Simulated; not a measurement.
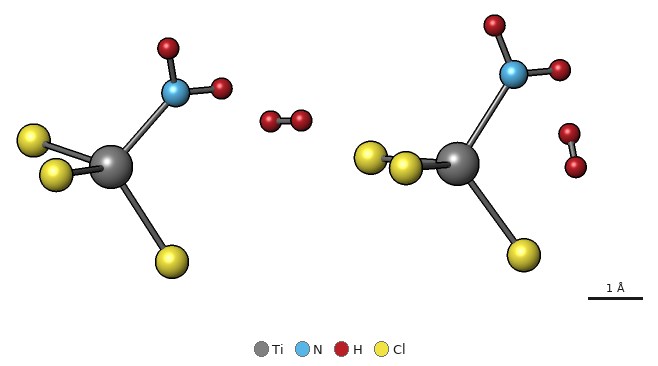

Two geometries of TiNH4Cl3, drawn at one scale. One is the start of a relaxation, the other its converged end. The picture is a ball-and-stick view, seen from a free direction.

Method: RKS PBE/def2-SVP. (no spin polarisation; force threshold 0.03 eV/Å; at most 50 steps)

**Which one is relaxed?**

The left one is the relaxed one. The run was meant to prepare an end point of a later path (reaction) calculation, from a guessed geometry; whether the relaxed structure still is that end point isn't judged here. After 14 accepted moves (15 points after the start) the energy has fallen by 36.0 kJ/mol. Largest force component: 2.1 eV/Å at the start, 0.023 eV/Å at the end. The line search rejected the trial step at point 5 of the run, counted from 0. The atom that moves furthest after the best rigid fit is an H atom (1.43 Å). By element the largest moves are H 1.43 Å, Cl 0.52 Å, Ti 0.42 Å, N 0.39 Å. Some distances before and after: H–Ti 2.906 → 4.519 Å, H–Ti 2.657 → 3.766 Å, N–Ti 1.988 → 1.851 Å, H–H 0.722 → 0.771 Å. Among the angles between lasting bonds that change: Cl–Ti–Cl 105.9° → 109.8°, N–Ti–Cl 109.9° → 106.8°, Cl–Ti–Cl 106.9° → 109.8°. Cost: 31 s on 4 threads of Intel(R) Xeon(R) Platinum 8259CL CPU @ 2.50GHz (Skylake/Cascade Lake), with other jobs on the host, peak memory 0.22 GiB.

Limits of the set-up: the start holds two separate molecules, 2.3 Å apart at their closest, whose relative position is a soft coordinate and is computed without a dispersion correction.
